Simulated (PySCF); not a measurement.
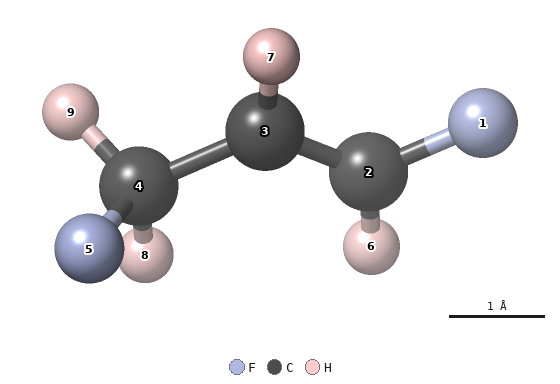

*The structure as given in the input (ball-and-stick view, seen at a tilt; atoms are numbered from 1 in the order of the input).*

Bond lengths as drawn: C–C 1.32 to 1.48 Å, C–F 1.33 to 1.39 Å and C–H 1.08 to 1.09 Å.

# Property calculation, with input and output: C3H4F2

- system: C3H4F2, SMILES FC=CCF
- method: HF/def2-TZVP, RHF (PySCF 2.14.0)

The geometry comes from this level: PBE0-D4/def2-TZVP.

Input (input.py)
```python
import numpy
from pyscf import gto, scf, lo

molecule = gto.M(
    atom='''
F       -2.209900      -0.026000       1.314000
C       -1.254900      -0.268300       0.418300
C       -0.069300       0.309000       0.473200
C        0.980100      -0.003600      -0.525800
F        1.279200       1.118700      -1.286000
H       -1.566100      -0.985700      -0.334400
H        0.150200       1.024100       1.258600
H        0.654400      -0.794800      -1.207600
H        1.910300      -0.315800      -0.041200
''',
    charge=0,
    max_memory=40,
    verbose=3,
    basis='def2-tzvp',
)

mf = scf.RHF(molecule)
mf.direct_scf_tol = 1e-10
mf.max_cycle = 60
mf.conv_tol = 1e-08
mf.kernel()

etot = mf.e_tot
print(f'total energy: {etot:.8f} hartree')
mf.analyze()
quad = mf.quad_moment()
occ = mf.mo_coeff[:, mf.mo_occ > 0]
iaos = lo.vec_lowdin(lo.iao.iao(molecule, occ), mf.get_ovlp())
c = iaos.T @ mf.get_ovlp() @ occ
pop_iao, q_iao = scf.hf.mulliken_pop(lo.iao.reference_mol(molecule), (c * mf.mo_occ[mf.mo_occ > 0]) @ c.T, numpy.eye(c.shape[0]), verbose=0)
print('IAO charges', numpy.round(q_iao, 4))
```

Launched with:
```bash
OMP_NUM_THREADS=1 python input.py
```

Log
```
converged SCF energy = -314.905399427586
total energy: -314.90539943 hartree
**** MO energy ****
MO #1   energy= -26.3183881802441  occ= 2
MO #2   energy= -26.2783248257577  occ= 2
MO #3   energy= -11.3377047893935  occ= 2
MO #4   energy= -11.3237844085687  occ= 2
MO #5   energy= -11.2463693971599  occ= 2
MO #6   energy= -1.64087133300639  occ= 2
MO #7   energy= -1.59074290159665  occ= 2
MO #8   energy= -1.09898343305682  occ= 2
MO #9   energy= -0.950472936543086 occ= 2
MO #10  energy= -0.833834247624779 occ= 2
MO #11  energy= -0.751290255492942 occ= 2
MO #12  energy= -0.730576378835611 occ= 2
MO #13  energy= -0.707167721109557 occ= 2
MO #14  energy= -0.696965314358956 occ= 2
MO #15  energy= -0.675166458513552 occ= 2
MO #16  energy= -0.6533573140549   occ= 2
MO #17  energy= -0.576168519171762 occ= 2
MO #18  energy= -0.54019802637927  occ= 2
MO #19  energy= -0.526778713005148 occ= 2
MO #20  energy= -0.39384269511033  occ= 2
MO #21  energy= 0.139431242460654  occ= 0
MO #22  energy= 0.152516148282885  occ= 0
MO #23  energy= 0.166126414604063  occ= 0
MO #24  energy= 0.197292392470138  occ= 0
MO #25  energy= 0.216231286148852  occ= 0
MO #26  energy= 0.2289218677205    occ= 0
MO #27  energy= 0.247896967273608  occ= 0
MO #28  energy= 0.290761663360396  occ= 0
MO #29  energy= 0.326445366927952  occ= 0
MO #30  energy= 0.34654088253888   occ= 0
MO #31  energy= 0.357473627415249  occ= 0
MO #32  energy= 0.409651066968796  occ= 0
MO #33  energy= 0.425659417575871  occ= 0
MO #34  energy= 0.434042323226788  occ= 0
MO #35  energy= 0.470800534403304  occ= 0
MO #36  energy= 0.479857759902224  occ= 0
MO #37  energy= 0.499748186655355  occ= 0
MO #38  energy= 0.52012781120499   occ= 0
MO #39  energy= 0.55345642563181   occ= 0
MO #40  energy= 0.572624771388745  occ= 0
MO #41  energy= 0.608479309103172  occ= 0
MO #42  energy= 0.634847098057532  occ= 0
MO #43  energy= 0.644961296384371  occ= 0
MO #44  energy= 0.706178643665105  occ= 0
MO #45  energy= 0.742873664685599  occ= 0
MO #46  energy= 0.752946549062961  occ= 0
MO #47  energy= 0.78786814944776   occ= 0
MO #48  energy= 0.82708957471623   occ= 0
MO #49  energy= 0.829265244053618  occ= 0
MO #50  energy= 0.876483527606329  occ= 0
MO #51  energy= 0.909642750762413  occ= 0
MO #52  energy= 0.920648519423546  occ= 0
MO #53  energy= 0.931144109628004  occ= 0
MO #54  energy= 0.974227891362808  occ= 0
MO #55  energy= 1.02325342497705   occ= 0
MO #56  energy= 1.06886632419916   occ= 0
MO #57  energy= 1.11541665009059   occ= 0
MO #58  energy= 1.15262954982926   occ= 0
MO #59  energy= 1.1774660543352    occ= 0
MO #60  energy= 1.19161283693918   occ= 0
MO #61  energy= 1.2222691595774    occ= 0
MO #62  energy= 1.28490998421811   occ= 0
MO #63  energy= 1.33368606683496   occ= 0
MO #64  energy= 1.35291310853753   occ= 0
MO #65  energy= 1.40895693580076   occ= 0
MO #66  energy= 1.44660344218359   occ= 0
MO #67  energy= 1.49845826349261   occ= 0
MO #68  energy= 1.51088290807584   occ= 0
MO #69  energy= 1.68612349566869   occ= 0
MO #70  energy= 1.70800084740952   occ= 0
MO #71  energy= 1.76049228822313   occ= 0
MO #72  energy= 1.76986428669609   occ= 0
MO #73  energy= 1.79115485589709   occ= 0
MO #74  energy= 1.86788141021981   occ= 0
MO #75  energy= 1.91932446812084   occ= 0
MO #76  energy= 1.93803476732288   occ= 0
MO #77  energy= 1.96207539208524   occ= 0
MO #78  energy= 1.99410862222916   occ= 0
MO #79  energy= 2.02435941842506   occ= 0
MO #80  energy= 2.10508070416358   occ= 0
MO #81  energy= 2.14413170535594   occ= 0
MO #82  energy= 2.17074336910189   occ= 0
MO #83  energy= 2.2105442450466    occ= 0
MO #84  energy= 2.28803095590838   occ= 0
MO #85  energy= 2.31735955028923   occ= 0
MO #86  energy= 2.4130341186157    occ= 0
MO #87  energy= 2.45015444285789   occ= 0
MO #88  energy= 2.47151562392084   occ= 0
MO #89  energy= 2.50173247928315   occ= 0
MO #90  energy= 2.55205435414407   occ= 0
MO #91  energy= 2.56108475514878   occ= 0
MO #92  energy= 2.58218657932123   occ= 0
MO #93  energy= 2.63756784321597   occ= 0
MO #94  energy= 2.65925560149947   occ= 0
MO #95  energy= 2.67688393252474   occ= 0
MO #96  energy= 2.73763008155088   occ= 0
MO #97  energy= 2.75636669139377   occ= 0
MO #98  energy= 2.78170402216454   occ= 0
MO #99  energy= 2.85074825157874   occ= 0
MO #100 energy= 2.88191965430191   occ= 0
MO #101 energy= 2.91573689644582   occ= 0
MO #102 energy= 2.97366303530585   occ= 0
MO #103 energy= 3.00369591588762   occ= 0
MO #104 energy= 3.04318823518593   occ= 0
MO #105 energy= 3.07617820798594   occ= 0
MO #106 energy= 3.12681278270817   occ= 0
MO #107 energy= 3.16286838372318   occ= 0
MO #108 energy= 3.17728836059914   occ= 0
MO #109 energy= 3.22976945223457   occ= 0
MO #110 energy= 3.26408675264985   occ= 0
MO #111 energy= 3.29403953806019   occ= 0
MO #112 energy= 3.35374128587949   occ= 0
MO #113 energy= 3.38091468704349   occ= 0
MO #114 energy= 3.41682638381533   occ= 0
MO #115 energy= 3.439653148315     occ= 0
MO #116 energy= 3.484616365165     occ= 0
MO #117 energy= 3.49297829147566   occ= 0
MO #118 energy= 3.5115199117661    occ= 0
MO #119 energy= 3.54415248185414   occ= 0
MO #120 energy= 3.55939839986073   occ= 0
MO #121 energy= 3.59691012132768   occ= 0
MO #122 energy= 3.63694728047658   occ= 0
MO #123 energy= 3.65720589386048   occ= 0
MO #124 energy= 3.69431546971404   occ= 0
MO #125 energy= 3.75603791121545   occ= 0
MO #126 energy= 3.8146859532568    occ= 0
MO #127 energy= 3.85189478319807   occ= 0
MO #128 energy= 3.8923721228236    occ= 0
MO #129 energy= 3.91611957568662   occ= 0
MO #130 energy= 4.00955309141965   occ= 0
MO #131 energy= 4.0767193694841    occ= 0
MO #132 energy= 4.11897787792175   occ= 0
MO #133 energy= 4.15997372080058   occ= 0
MO #134 energy= 4.21285117615463   occ= 0
MO #135 energy= 4.26913663904499   occ= 0
MO #136 energy= 4.31573201126787   occ= 0
MO #137 energy= 4.40241922541872   occ= 0
MO #138 energy= 4.40986030133733   occ= 0
MO #139 energy= 4.50347273883534   occ= 0
MO #140 energy= 4.52424908688415   occ= 0
MO #141 energy= 4.72088728511898   occ= 0
MO #142 energy= 4.74238110878756   occ= 0
MO #143 energy= 4.78721964250474   occ= 0
MO #144 energy= 4.87161760383871   occ= 0
MO #145 energy= 4.96488007896716   occ= 0
MO #146 energy= 5.00304669049216   occ= 0
MO #147 energy= 5.18164517788346   occ= 0
MO #148 energy= 5.27244245372109   occ= 0
MO #149 energy= 5.66884272621754   occ= 0
MO #150 energy= 5.78230599031068   occ= 0
MO #151 energy= 7.38070945318756   occ= 0
MO #152 energy= 7.38765149758205   occ= 0
MO #153 energy= 7.41836348782501   occ= 0
MO #154 energy= 7.42384726647578   occ= 0
MO #155 energy= 7.48749630560053   occ= 0
MO #156 energy= 7.5047717152512    occ= 0
MO #157 energy= 7.50880062357885   occ= 0
MO #158 energy= 7.52830025528051   occ= 0
MO #159 energy= 7.74497645264032   occ= 0
MO #160 energy= 7.75622467104981   occ= 0
MO #161 energy= 7.78109620557395   occ= 0
MO #162 energy= 7.81332504627969   occ= 0
MO #163 energy= 7.91144681401092   occ= 0
MO #164 energy= 7.99846185563468   occ= 0
MO #165 energy= 8.92520927101012   occ= 0
MO #166 energy= 8.97224892103838   occ= 0
MO #167 energy= 8.99967626377816   occ= 0
MO #168 energy= 9.00737751672165   occ= 0
MO #169 energy= 9.35384985348276   occ= 0
MO #170 energy= 9.37575888705092   occ= 0
MO #171 energy= 9.41719149069777   occ= 0
MO #172 energy= 9.47350463045233   occ= 0
MO #173 energy= 9.58462994978477   occ= 0
MO #174 energy= 9.61869919987416   occ= 0
MO #175 energy= 23.2030587753431   occ= 0
MO #176 energy= 23.4408004737185   occ= 0
MO #177 energy= 23.9356179331329   occ= 0
MO #178 energy= 58.8880655895755   occ= 0
MO #179 energy= 58.9616804151312   occ= 0
 ** Mulliken atomic charges  **
charge of    0F =     -0.31269
charge of    1C =      0.24487
charge of    2C =     -0.17230
charge of    3C =      0.17298
charge of    4F =     -0.37826
charge of    5H =      0.11688
charge of    6H =      0.12559
charge of    7H =      0.09813
charge of    8H =      0.10481
Dipole moment(X, Y, Z, Debye):  0.41814, -1.92424,  0.13864
Traceless quadrupole moment (Debye*A):

IAO charges [-0.3219  0.2296 -0.212   0.125  -0.386   0.1466  0.158   0.1268  0.1337]
```

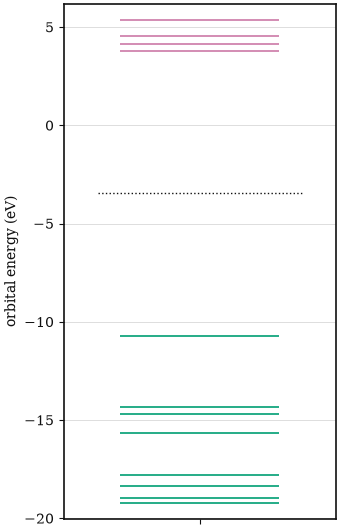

*Orbital energies near the frontier; the dotted line parts filled from empty levels, and levels within 0.02 eV of each other stand side by side.*

Highest filled −10.72 eV, lowest empty 3.79 eV, 14.51 eV apart.

Key numbers

- outcome: converged
- total energy: −314.905399 hartree
- basis functions: 179
- HOMO: −10.72 eV
- LUMO: 3.79 eV
- dipole moment: 1.97 D
- hardware: 1 thread of Arm Neoverse V2, 24 GiB of memory available, shared host
- wall time: 31 s
- peak memory: 0.12 GiB
